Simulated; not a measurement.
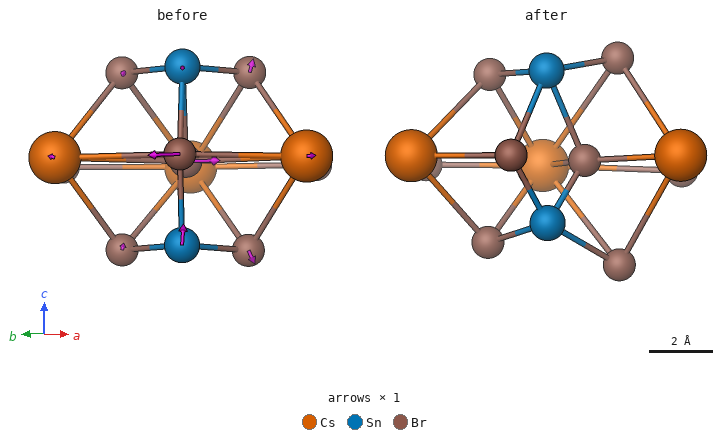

The structure of a defect cell of composition Cs8Sn8Br25 (cell charge +1) before (left) and after (right) a relaxation, at one scale. The purple arrows give the displacements, at their true length.

A ball-and-stick model of the atoms within 5.0 Å of the atom that moves most (axes of the cell of the calculation (origin shifted)), seen from a free direction.

The atoms of the start lie slightly off their symmetric places, so part of the fall in energy undoes that.

Computed with DFT, PBEsol, PAW, plane waves. (plane-wave cutoff 420 eV; k-point mesh 1 × 1 × 1; mesh shifted by (0.25, 0.25, 0.25); collinear spin; atoms relaxed in a fixed cell; force threshold 0.03 eV/Å; at most 80 steps)

> What changed between the two?

The largest move is that of a Br atom, 1.32 Å along [1 −3 0]. By element the largest moves are Br 1.32 Å, Sn 0.74 Å, Cs 0.52 Å. The cell doesn't change. Near-neighbour distances that change, for instance: Br–Cs 4.121 → 5.526 Å, Br–Cs 4.584 → 5.686 Å, Br–Cs 4.504 → 3.486 Å, Br–Sn 3.516 → 2.707 Å. New bonds form, among them: Br–Sn (3.52 → 2.71 Å). Bonds break, among them: Br–Cs (4.12 → 5.53 Å). Over 17 geometry steps the energy falls by 1.592 eV per cell of the calculation. The largest force component goes from 0.98 to 0.025 eV/Å. The program noted that the starting moments weren't kept. Cost: 15 s on 1 × NVIDIA GB200 with 8 threads of Arm Neoverse-V2, peak memory 2 GiB.

Limits of the set-up: the cell is charged, on a uniform background, and energies carry no finite-size correction.
